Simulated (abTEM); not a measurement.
# Rocking curve of the 100 reflection of BN

BN, hexagonal, space group P6₃mc (No. 186), with a = 2.554 Å and c = 4.223 Å. A beam of 200 keV electrons is tilted in steps through the Bragg condition of 100 (1.0 on the axis, a tilt of 5.67 mrad), in a multislice simulation (abTEM) with the atoms at rest. It is also turned 37 mrad off the zone axis [001], so that at the Bragg condition 84 % or more of the intensity stays in the row of reflections through the direct beam and 100.

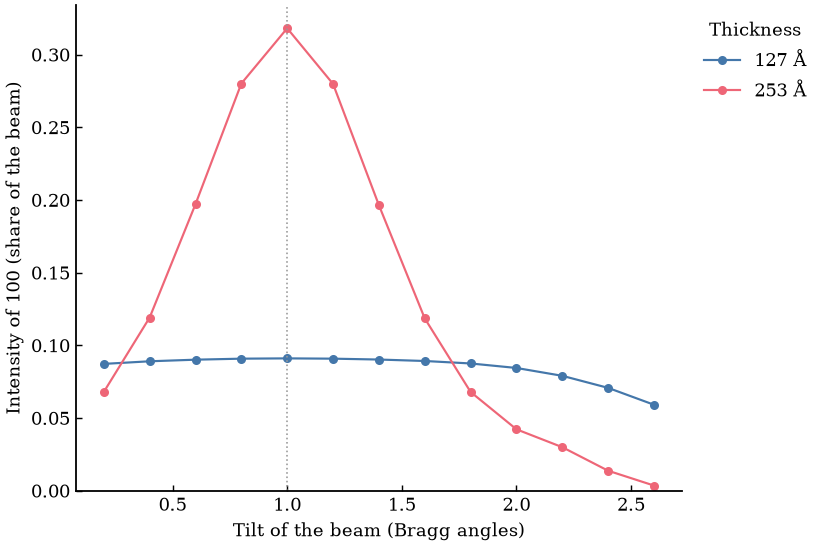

Behind 127 Å the curve is a single broad hump of 9.1 %. Behind 253 Å the highest value shown is 32 %, at the Bragg condition. The potential includes the change by bonding. With free atoms alone the curve for 253 Å would differ by up to 19 % of its highest value; such differences let electron diffraction measure bonding.

Measured cost: 25 s on 1 thread of Arm Neoverse N1, shared host (abTEM, rocking curves, BN).
